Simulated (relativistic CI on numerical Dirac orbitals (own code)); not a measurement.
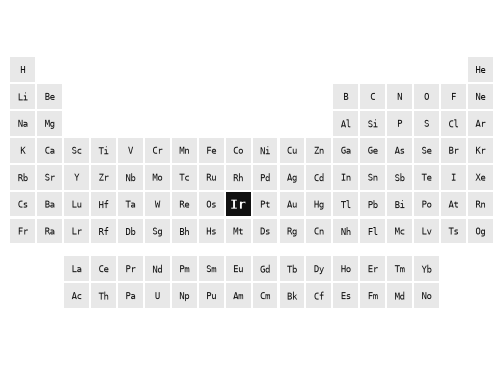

**Figure 1.** The place of iridium in the periodic table.

Run report: Ir³⁺, relativistic CI calculation

- system: Ir³⁺.
- method: Dirac-Coulomb-Breit CI, KLI orbitals optimised for each configuration, model QED (radiative potential, 1s self-energy scaled to tabulated hydrogen-like ionisation energies), numerical settings as typed (relativistic CI on numerical Dirac orbitals, in-house)

### Input file
```
atom Ir  Z=77  charge=3  electrons=74
nucleus A=193  rms_radius_fm=5.4032
hamiltonian dirac-coulomb  breit=on  qed=on  c_scale=1
orbitals kli  potential=per-configuration
slater_scale 1
correlation none
mixing on
grid step=0.0125 r_max=64.9
scf mixing=0.4 start=green max_iterations=6 tolerance=2e-08 node_fill=0.05
configurations
  [Xe] 4f14 5d6
  [Xe] 4f14 5d5 6s
end
```

Hardware: 1 CPU thread, shared host.

The run was one of a batch that the task file lists, launched with:
```bash
python <driver script> task.json out
```

The program writes its results to a structured record and prints no log; tables and figures of this report are taken from that record.

### Outcome

| quantity | value |
| --- | --- |
| outcome | not converged |

### Diagnosis

This input holds a deliberate fault: iterations. The run did not meet its convergence test, so its last values are not results. To bear in mind: SCF of 1s2 2s2 2p6 3s2 3p6 3d10 4s2 4p6 4d10 4f14 5s2 5p6 5d6 did not converge.
